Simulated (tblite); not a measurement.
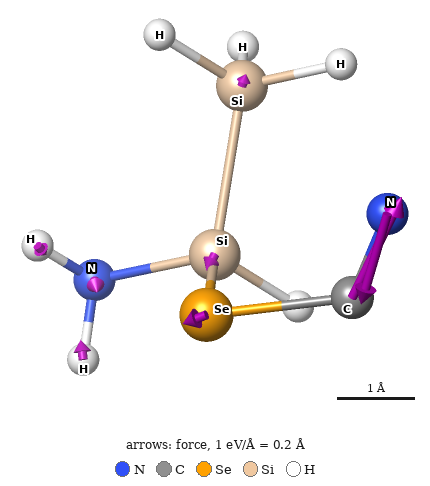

Starting geometry of CH6N2SeSi2 (charge −1, multiplicity 2) with the computed forces as purple arrows. Style: ball-and-stick. Shown from a free direction.

These are results of GFN2-xTB geometry optimisation, gas phase in tblite, not measurements. 

Q: What follows when this structure is relaxed?

A: It isn't relaxed: the largest force vector, on the C atom, is 7.94 eV/Å. The final displacements follow the starting forces only in part (cosine between the two patterns 0.49). The energy falls by 120.6 kJ/mol in 110 geometry steps. The largest move after the best rigid fit is that of an N atom, 0.79 Å. Largest moves by element: N 0.79 Å, C 0.56 Å, H 0.44 Å, Se 0.39 Å, Si 0.25 Å. Among the contacts that change: N–Se 2.791 → 3.403 Å, C–Se 1.921 → 2.417 Å, C–N 1.289 → 1.157 Å, Si–Si 2.230 → 2.303 Å. Bond angles that change, for instance: N–Si–H 109.8° → 100.1°, Si–N–H 106.8° → 114.7°, Si–N–H 106.1° → 114.0°.

The GFN2-xTB geometry optimisation behind this (12 atoms in its input) took 0.63 s on one thread of Arm Neoverse V2, with a peak memory of 0.18 GiB. The host was shared with other jobs, which can slow a run.
